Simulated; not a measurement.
**Mending a single-point calculation on BiB2P**

System: BiB2P (P-4m2, 4 atoms in the cell).
Method of run A: DFT, r2SCAN, plane waves, PAW, no spin polarisation.

The structure was built on a prototype by a generator; it need not be a known phase. Some settings of this run were made unusual or wrong on purpose. The geometry comes from this level: r2SCAN. Text and figures count atoms from 1; the logs count them from 0 in places.

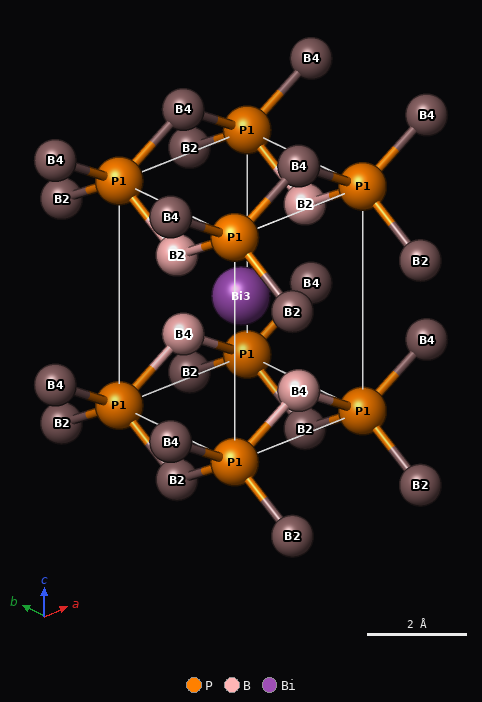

**Figure 1.** The input geometry (ball-and-stick view of the cell of the calculation, seen at an oblique angle; neighbours outside the cell are drawn fainter; atoms are numbered from 1 in the order of the input). An atom can appear more than once, as a periodic image.

## Input, run A
```yaml
crystal:
  lattice:
    - [3.500851057, 0.0, 0.0]
    - [0.0, 3.500851057, 0.0]
    - [0.0, 0.0, 5.0849639769]
  atoms:
    - { symbol: P, position: [0.0, 0.0, 0.0] }
    - { symbol: B, position: [0.0, 0.5, 0.7953522901] }
    - { symbol: Bi, position: [0.5, 0.5, 0.5] }
    - { symbol: B, position: [0.5, 0.0, 0.2046477099] }
kpoints:
  mp_grid: { grid: [6, 6, 4] }
hamiltonian:
  xc: r2scan
scf:
  occupations: { method: fermi_dirac, width: 0.02 }
  n_extra_bands: 5
  max_iter: 58
output:
  forces: true
  stress: true
  eigenvalues: true
basis:
  ecutwfc: 40
```

Launched with:
```bash
dft run input.yaml --threads 4 --pin off --max-ram 3686MiB --backend cpu --events-out ev --progress --plain --runs-dir out
```

Hardware: 4 threads of Arm Neoverse V2, 24 GiB of memory available, shared host.

## Output, shortened to warnings, some set-up lines, iterations and results (run A)
```
Warning: basis.ecutwfc = 40 eV is below the records' recommended 500 eV, and the density's cutoff is lower with it unless basis.ecutrho_ratio is high enough to keep the records' density cutoff: compare with a run at a higher cutoff
Basis set: ecut = 40 eV, 37 PW (Γ), exchange–correlation on 32×32×48 points (64 copies of the dense FFT grid, shifted against one another)
Symmetry: 8 space group operations
k-points: 30 of 144 (time reversal used)
Initial density: superposition of atomic densities (neutral atoms: chi_scale 0, normalization atom), corrected by the library's trained network
[...]
SCF iter   1: F=—  HF=-13149.007366 eV  |F-HF|=—  |Δ(HF+E_count)|=         —  Δρ=7.55e-1  dr2=5.87e2  dr2_τ=9.89e0  ethr=1.77e-3  ⟨swp⟩=1.0  Hψ=1087  notcnv=0
SCF iter   2: F=—  HF=-12901.386857 eV  |F-HF|=—  |Δ(HF+E_count)|=    2.48e2  Δρ=1.35e-1  dr2=5.17e1  dr2_τ=1.30e0  ethr=1.77e-3  ⟨swp⟩=6.3  Hψ=3641  notcnv=0  defer=21
SCF iter   3: F=—  HF=-12879.006028 eV  |F-HF|=—  |Δ(HF+E_count)|=    2.24e1  Δρ=6.92e-2  dr2=1.23e1  dr2_τ=9.68e-2  ethr=1.77e-3  ⟨swp⟩=6.0  Hψ=2403  notcnv=0  defer=17
SCF iter   4: F=—  HF=-12874.615115 eV  |F-HF|=—  |Δ(HF+E_count)|=    4.39e0  Δρ=1.72e-2  dr2=2.19e-1  dr2_τ=5.09e-3  ethr=1.77e-3  ⟨swp⟩=4.1  Hψ=1503  notcnv=0  defer=17
SCF iter   5: F=—  HF=-12874.394371 eV  |F-HF|=—  |Δ(HF+E_count)|=   2.21e-1  Δρ=4.81e-3  dr2=2.92e-2  dr2_τ=3.74e-4  ethr=8.42e-4  ⟨swp⟩=2.9  Hψ=1279  notcnv=0  defer=13
SCF iter   6: F=—  HF=-12874.377211 eV  |F-HF|=—  |Δ(HF+E_count)|=   1.72e-2  Δρ=1.00e-3  dr2=1.23e-3  dr2_τ=1.17e-5  ethr=1.12e-4  ⟨swp⟩=2.4  Hψ=942  notcnv=0  defer=15
SCF iter   7: F=—  HF=-12874.376548 eV  |F-HF|=—  |Δ(HF+E_count)|=   6.63e-4  Δρ=2.05e-4  dr2=6.91e-5  dr2_τ=1.47e-7  ethr=4.75e-6  ⟨swp⟩=2.7  Hψ=865  notcnv=0  defer=16
SCF iter   8: F=—  HF=-12874.376508 eV  |F-HF|=—  |Δ(HF+E_count)|=   3.98e-5  Δρ=1.81e-5  dr2=4.60e-7  dr2_τ=6.58e-9  ethr=2.66e-7  ⟨swp⟩=2.5  Hψ=918  notcnv=0  defer=15
SCF iter   9: F=-12874.376508 eV  HF=-12874.376508 eV  |F-HF|=3.13e-8  |Δ(HF+E_count)|=   7.60e-8  Δρ=3.86e-6  dr2=3.29e-8  dr2_τ=1.02e-10  ethr=3.85e-10  ⟨swp⟩=7.6  Hψ=2567  …
SCF 1 converged in 9 iterations: F = -12874.376508 eV  dr2 = 3.29e-8
SCF converged after 9 iterations
Free energy (F): -12874.376508 eV
Harris-Foulkes:  -12874.376508 eV  (|F-HF|=3.13e-8)
Internal energy: -12874.375281 eV  (E = F + TS)
E sigma→0 (E₀):  -12874.375895 eV
Entropy (-TS):   -0.001227 eV (-0.307 meV/atom)
Fermi energy:    17.782178 eV
--- Per-component energies (eV) ---
  E_band       = 114.812731
  E_kinetic    = 421.894329
  E_local      = -409.588830  (includes V_loc(G=0)·N_el)
  E_nonlocal   = 305.247391
  E_hartree    = 92.183142
  E_xc         = -328.108696
  E_vxc        = -397.972100  (∫ρ·V_xc dr)
  E_paw        = -11185.067003  (= ΣΔE_a)
  E_vpaw       = -8.767940  (= ΣTr[D̂ρ^β])
  E_aug_tail   = 0.067376  (compensation charges beyond the density's cutoff)
  E_vtau       = 19.568806  (kinetic-family band-sum trace: ∫τ·v_τ [+ j·A + Jᵃ·Aᵃ] dr)
  E_ewald      = -1771.750810
  E_core_change = 0.747821  (= ΣΔE_core)
  E_smearing   = -0.001227  (= −TS)
  E_closure    = -0.000000  (closes the sum)
  Σ components = -12874.376508   (vs F -12874.376508, Δ=0.00e0)
--- Forces (eV/Å), atoms counted from 1 ---
  atom   1  P     -0.00000000     0.00000000     0.00000000
  atom   2  B      0.00000000     0.00000000     4.58665932
  atom   3  Bi     0.00000000     0.00000000     0.00000000
  atom   4  B      0.00000000     0.00000000    -4.58665932
  max |Σ_I F_I| component: 3.12e-17 eV/Å
--- Stress (GPa, compression-positive) ---
     -373.912426       0.000000       0.000000
        0.000000    -373.912426       0.000000
        0.000000       0.000000    -339.525709
  P = ⅓ Tr σ = -362.4502 GPa (-3624.502 kbar)
```

### What should be changed in this input?

Some settings of this run were drawn to be unusual or wrong. It converged; results that depend on the unusual settings are not reference values. The program warns: the cutoff is below the recommended one.

A run of the same system that converges differs from this input as follows (lines with − go, lines with + come):
```diff
-  max_iter: 58
-basis:
-  ecutwfc: 40
```

## Output, shortened to warnings, some set-up lines, iterations and results (run B)
```
Basis set: ecut = 500 eV, 1579 PW (Γ), exchange–correlation on 108×108×160 points (64 copies of the dense FFT grid, shifted against one another)
Symmetry: 8 space group operations
k-points: 30 of 144 (time reversal used)
Initial density: superposition of atomic densities (neutral atoms: chi_scale 0, normalization atom), corrected by the library's trained network
[...]
SCF iter   1: F=—  HF=-13481.848418 eV  |F-HF|=—  |Δ(HF+E_count)|=         —  Δρ=5.47e-3  dr2=2.08e-2  dr2_τ=1.79e-1  ethr=1.77e-3  ⟨swp⟩=7.2  Hψ=3331  notcnv=0
SCF iter   2: F=—  HF=-13481.901047 eV  |F-HF|=—  |Δ(HF+E_count)|=   5.26e-2  Δρ=3.60e-3  dr2=7.78e-3  dr2_τ=7.39e-5  ethr=7.99e-5  ⟨swp⟩=2.9  Hψ=1212  notcnv=0  defer=27
SCF iter   3: F=—  HF=-13481.900242 eV  |F-HF|=—  |Δ(HF+E_count)|=   8.06e-4  Δρ=5.67e-4  dr2=3.27e-4  dr2_τ=3.09e-5  ethr=2.99e-5  ⟨swp⟩=2.3  Hψ=852  notcnv=0  defer=27
SCF iter   4: F=—  HF=-13481.900255 eV  |F-HF|=—  |Δ(HF+E_count)|=   1.32e-5  Δρ=2.40e-4  dr2=5.50e-5  dr2_τ=1.23e-6  ethr=1.26e-6  ⟨swp⟩=2.7  Hψ=889  notcnv=0  defer=27
SCF iter   5: F=—  HF=-13481.900246 eV  |F-HF|=—  |Δ(HF+E_count)|=   8.36e-6  Δρ=5.83e-5  dr2=3.68e-6  dr2_τ=1.63e-7  ethr=2.12e-7  ⟨swp⟩=2.7  Hψ=749  notcnv=0  defer=27
SCF iter   6: F=—  HF=-13481.900247 eV  |F-HF|=—  |Δ(HF+E_count)|=   6.56e-7  Δρ=1.77e-5  dr2=4.12e-7  dr2_τ=2.34e-8  ethr=1.42e-8  ⟨swp⟩=2.2  Hψ=769  notcnv=0  defer=27
SCF iter   7: F=-13481.900247 eV  HF=-13481.900247 eV  |F-HF|=7.98e-9  |Δ(HF+E_count)|=   3.14e-8  Δρ=5.98e-6  dr2=3.68e-8  dr2_τ=7.83e-10  ethr=3.85e-10  ⟨swp⟩=11.2  Hψ=2808 …
SCF 1 converged in 7 iterations: F = -13481.900247 eV  dr2 = 3.68e-8
SCF converged after 7 iterations
Free energy (F): -13481.900247 eV
Harris-Foulkes:  -13481.900247 eV  (|F-HF|=7.98e-9)
Internal energy: -13481.899857 eV  (E = F + TS)
E sigma→0 (E₀):  -13481.900052 eV
Entropy (-TS):   -0.000390 eV (-0.097 meV/atom)
Fermi energy:    11.076017 eV
--- Per-component energies (eV) ---
  E_band       = -66.685040
  E_kinetic    = 467.804390
  E_local      = -1661.304307  (includes V_loc(G=0)·N_el)
  E_nonlocal   = 616.019769
  E_hartree    = 553.080080
  E_xc         = -260.044685
  E_vxc        = -300.971085  (∫ρ·V_xc dr)
  E_paw        = -11426.451835  (= ΣΔE_a)
  E_vpaw       = -311.618728  (= ΣTr[D̂ρ^β])
  E_aug_tail   = -0.000279  (compensation charges beyond the density's cutoff)
  E_vtau       = 17.221138  (kinetic-family band-sum trace: ∫τ·v_τ [+ j·A + Jᵃ·Aᵃ] dr)
  E_ewald      = -1771.750810
  E_core_change = 0.747821  (= ΣΔE_core)
  E_smearing   = -0.000390  (= −TS)
  E_closure    = 0.000000  (closes the sum)
  Σ components = -13481.900247   (vs F -13481.900247, Δ=0.00e0)
--- Forces (eV/Å), atoms counted from 1 ---
  atom   1  P      0.00000000     0.00000000     0.00000000
  atom   2  B     -0.00000000     0.00000000    -0.00062938
  atom   3  Bi     0.00000000     0.00000000     0.00000000
  atom   4  B     -0.00000000     0.00000000     0.00062938
  max |Σ_I F_I| component: 9.71e-17 eV/Å
--- Stress (GPa, compression-positive) ---
       -0.002017       0.000000      -0.000000
        0.000000      -0.002017       0.000000
       -0.000000       0.000000       0.007514
  P = ⅓ Tr σ = 0.0012 GPa (0.012 kbar)
```

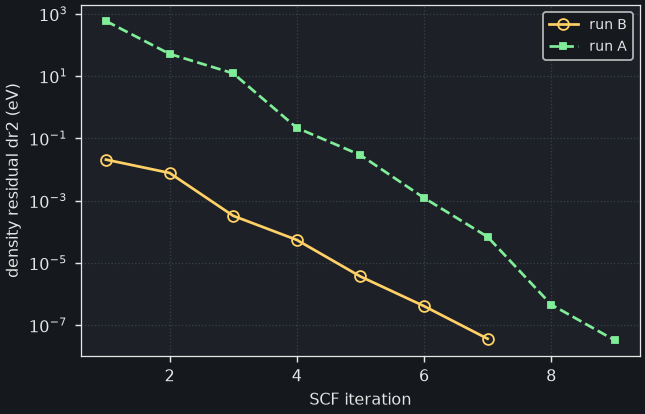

**Figure 2.** Convergence of the two runs: density residual dr2 against the SCF iteration. Run B takes 7 iterations in all, and run A takes 9.

## The two runs side by side

```csv
quantity,run A,run B
outcome,converged,converged
free energy per atom (eV),−3218.5941,−3370.4751
gap on the mesh (eV),0.00,0.00
pressure (GPa),−362.45,0.00
largest force (eV/Å),4.587,0.001
SCF iterations,9,7
irreducible k-points,30,30
plane waves at Γ,37,1579
wall time (shared host),0.56 s,2.7 s
```

The free energy of run B is 151880.9 meV per atom lower, which comes mainly from the change of cutoff or grids; a solver setting shouldn't move a converged energy. The pressure goes from −362.45 to 0.00 GPa. The largest force goes from 4.587 to 0.001 eV/Å. More plane waves can only lower the energy of a fixed Hamiltonian, so the higher cutoff gives the lower value. The lower cutoff gives the lower pressure, as an incomplete plane-wave basis does (Pulay stress). The SCF takes 7 iterations against 9. The plane waves at Γ go from 37 to 1579.

Notes on run B: Spin–orbit coupling is left out, which matters for Bi.
